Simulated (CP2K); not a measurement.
# GFN2-xTB run of GaBH3OF (SMILES [BH2][Ga]([OH])[F])

Aim: the vertical ionisation energy of GaBH3OF at GFN2-xTB, from 2 runs. 

The results are computed with CP2K 2026.2.

1 further run of the same task is left out (set aside as unsound or not needed).

### 1 The structure to begin with

GaBH3OF has 7 atoms, charge 0, and is taken as a singlet. SMILES: `[BH2][Ga]([OH])[F]`. Geometry: a GFN2-xTB relaxation, a rough one for these elements and not checked as a minimum. This is one conformer, not always the lowest.

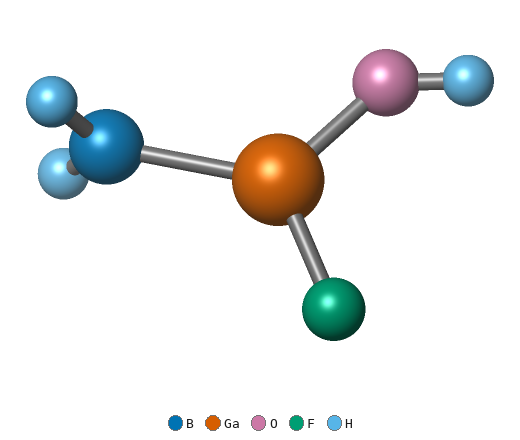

The structure, seen from a chosen angle (boron blue, gallium orange, oxygen pink, fluorine teal, hydrogen blue).

### 2 Energy and gradient at GFN2-xTB

Contents of calc.inp:

```
&GLOBAL
   PROJECT_NAME calc
   RUN_TYPE ENERGY_FORCE
   PRINT_LEVEL MEDIUM
&END
&FORCE_EVAL
   METHOD QUICKSTEP
   &DFT
      &QS
         METHOD XTB
         EPS_DEFAULT 1.0E-10
         &XTB
            GFN_TYPE TBLITE
            &TBLITE
               METHOD GFN2
            &END
            CHECK_ATOMIC_CHARGES F
         &END
      &END
      &POISSON
         PERIODIC NONE
         POISSON_SOLVER ANALYTIC
      &END
      &SCF
         SCF_GUESS ATOMIC
         EPS_SCF 1.0E-07
         MAX_SCF 150
         ADDED_MOS 8
         &DIAGONALIZATION
            ALGORITHM STANDARD
         &END
         &MIXING
            METHOD DIRECT_P_MIXING
            ALPHA 0.4
         &END
         &SMEAR ON
            METHOD FERMI_DIRAC
            ELECTRONIC_TEMPERATURE [K] 300
         &END
      &END
      &PRINT
         &MOMENTS
            PERIODIC F
            REFERENCE COM
            MAX_MOMENT 1
         &END
         &MO ON
            ENERGIES T
            OCCUPATION_NUMBERS T
            NDIGITS 6
            &EACH
               QS_SCF 0
            &END
            ADD_LAST NUMERIC
         &END
         &HIRSHFELD OFF
         &END
      &END
   &END
   &SUBSYS
      &CELL
         ABC 13.8 13.9 12.1
         PERIODIC NONE
      &END
      &COORD
         SCALED T
         B    0.39934819   0.60208201   0.50398512
         Ga   0.47144239   0.47499712   0.53233140
         O    0.59304746   0.47015468   0.56840165
         F    0.41791848   0.35812950   0.52295950
         H    0.39638152   0.63426403   0.41519174
         H    0.36103225   0.64187050   0.57646281
         H    0.63896775   0.42077770   0.58480826
      &END
   &END
   &PRINT
      &FORCES ON
      &END
   &END
&END
```

Launch:

```bash
OMP_NUM_THREADS=1 cp2k.psmp -i calc.inp > calc.out 2>&1
```

What it wrote:

```text
CP2K| version string:                                       CP2K version 2026.2
[...]
 GLOBAL| Method name                                                        CP2K
[...]
 GLOBAL| Run type                                                   ENERGY_FORCE
[...]
                             - Atoms:                                          7
[...]
                             - Spherical basis functions:                     24
[...]
 Number of electrons:                                                         22
[...]
  *** SCF run converged in    20 steps ***
[...]
  Fermi energy:                                                -0.38082437951161
[...]
 TB_DIPOLE| Moment [Debye]         -0.20181428       3.16820092      -0.20063307
 TB_DIPOLE| Derivative [a.u.]       0.00000000       0.00000000       0.00000000
[...]
 ENERGY| Total FORCE_EVAL ( QS ) energy [hartree]            -12.837021802436190
 FORCES| Atomic forces [hartree/bohr]
 FORCES|   Atom     x               y               z               |f|
 FORCES|      1 -8.71818871E-05  6.88843770E-05 -3.24170007E-04   3.42683429E-04
 FORCES|      2  2.08763080E-05  8.40481733E-06  6.22074562E-06   2.33486374E-05
 FORCES|      3  2.67422510E-04 -2.01471074E-04  9.89460690E-05   3.49135671E-04
 FORCES|      4  1.12761255E-05 -3.91642981E-05  1.54580266E-05   4.35883452E-05
 FORCES|      5  5.09310828E-05 -6.83356566E-05  2.00316746E-04   2.17693674E-04
 FORCES|      6  9.21248970E-06  2.07276508E-05  9.70131260E-05   9.96295744E-05
 FORCES|      7 -2.72536629E-04  2.10954184E-04 -9.37847055E-05   3.57174261E-04
 FORCES| Sum    -3.33392168E-17  8.84708973E-17  2.44216539E-17
 FORCES| Total atomic force                                       9.76474281E-17
[...]
```

It took 0.22 s on 1 thread of Arm Neoverse V2, shared host.

### 3 The doublet cation, same level

Contents of molecule.inp:

```
&GLOBAL
  PROJECT_NAME molecule
  RUN_TYPE ENERGY_FORCE
  PRINT_LEVEL MEDIUM
&END

&FORCE_EVAL
  METHOD Quickstep
  &DFT
    CHARGE 1
    MULTIPLICITY 2
    SPIN_POLARIZED T
    &QS
      METHOD XTB
      EPS_DEFAULT 1.0E-10
      &XTB
        GFN_TYPE TBLITE
        &TBLITE
          METHOD GFN2
        &END
        CHECK_ATOMIC_CHARGES F
      &END
    &END
    &POISSON
      PERIODIC NONE
      POISSON_SOLVER ANALYTIC
    &END
    &SCF
      SCF_GUESS ATOMIC
      EPS_SCF 1.0E-07
      MAX_SCF 150
      ADDED_MOS 2
      &DIAGONALIZATION
        ALGORITHM STANDARD
      &END
      &MIXING
        METHOD DIRECT_P_MIXING
        ALPHA 0.4
      &END
      &SMEAR ON
        METHOD FERMI_DIRAC
        ELECTRONIC_TEMPERATURE [K] 300
      &END
    &END
    &PRINT
      &MOMENTS
        PERIODIC F
        REFERENCE COM
        MAX_MOMENT 1
      &END
      &MO ON
        ENERGIES T
        OCCUPATION_NUMBERS T
        NDIGITS 6
        &EACH
          QS_SCF 0
        &END
        ADD_LAST NUMERIC
      &END
      &HIRSHFELD OFF
      &END
    &END
  &END
  &SUBSYS
    &CELL
      ABC [angstrom] 13.8 13.9 12.1
      PERIODIC NONE
    &END
    &COORD
      SCALED T
      B    0.39934819   0.60208201   0.50398512
      Ga   0.47144239   0.47499712   0.53233140
      O    0.59304746   0.47015468   0.56840165
      F    0.41791848   0.35812950   0.52295950
      H    0.39638152   0.63426403   0.41519174
      H    0.36103225   0.64187050   0.57646281
      H    0.63896775   0.42077770   0.58480826
    &END
  &END
  &PRINT
    &FORCES ON
    &END
  &END
&END
```

Launch:

```bash
OMP_NUM_THREADS=1 cp2k.psmp -i molecule.inp > molecule.out 2>&1
```

What it wrote:

```text
CP2K| version string:                                       CP2K version 2026.2
[...]
 GLOBAL| Method name                                                        CP2K
[...]
 GLOBAL| Run type                                                   ENERGY_FORCE
[...]
                             - Atoms:                                          7
[...]
                             - Spherical basis functions:                     24
[...]
 Number of electrons:                                                         11
[...]
  *** SCF run converged in    45 steps ***
[...]
  Fermi energy:                                                -0.68066752023368
[...]
 TB_DIPOLE| Moment [Debye]         -0.60225357       5.17316771      -0.40291788
 TB_DIPOLE| Derivative [a.u.]       0.00000000       0.00000000       0.00000000
[...]
 ENERGY| Total FORCE_EVAL ( QS ) energy [hartree]            -12.282575818400158
 FORCES| Atomic forces [hartree/bohr]
 FORCES|   Atom     x               y               z               |f|
 FORCES|      1 -1.04838694E-02  1.60380738E-02 -3.79168140E-03   1.95322343E-02
 FORCES|      2  5.86482978E-03 -1.67232541E-02  2.33569561E-03   1.78750925E-02
 FORCES|      3 -2.11451816E-03  1.72098255E-02 -1.40594724E-03   1.73961481E-02
 FORCES|      4 -1.78248475E-03  2.46902940E-03 -5.72172879E-04   3.09850606E-03
 FORCES|      5  3.82638844E-03 -3.90668161E-03 -4.54610430E-03   7.11129200E-03
 FORCES|      6  1.02078302E-03 -3.21298458E-03  6.43130175E-03   7.26132977E-03
 FORCES|      7  3.66887103E-03 -1.18740084E-02  1.54890846E-03   1.25240491E-02
 FORCES| Sum     2.12503626E-17  3.29597460E-17 -1.30104261E-17
 FORCES| Total atomic force                                       4.13182037E-17
[...]
```

Wall time 0.3 s (1 thread of Arm Neoverse V2, shared host).

### 4 Summary of results

Level: GFN2-xTB.

```
                                                  quantity         value
                             singlet GaBH3OF: total energy  -12.83702 Eh
singlet GaBH3OF: dipole moment (from atomic charges alone)        3.18 D
                              singlet GaBH3OF: HOMO energy     -11.85 eV
                              singlet GaBH3OF: LUMO energy      -9.47 eV
                            singlet GaBH3OF: HOMO–LUMO gap       2.38 eV
                 singlet GaBH3OF: largest force on an atom    0.018 eV/Å
                              doublet cation: total energy  -12.28258 Eh
        doublet cation: HOMO energy (highest over α and β)     -18.70 eV
         doublet cation: LUMO energy (lowest over α and β)     -18.35 eV
                  doublet cation: largest force on an atom    1.004 eV/Å
        vertical ionisation energy (to the doublet cation)     15.087 eV
```

In words: Removing an electron at fixed nuclei costs 15.09 eV (348 kcal/mol). No empirical shift is applied, and without it xTB methods put this difference several eV too high. The dipole (singlet GaBH3OF) comes from point charges on the atoms alone, without atomic dipoles, so it is partial.
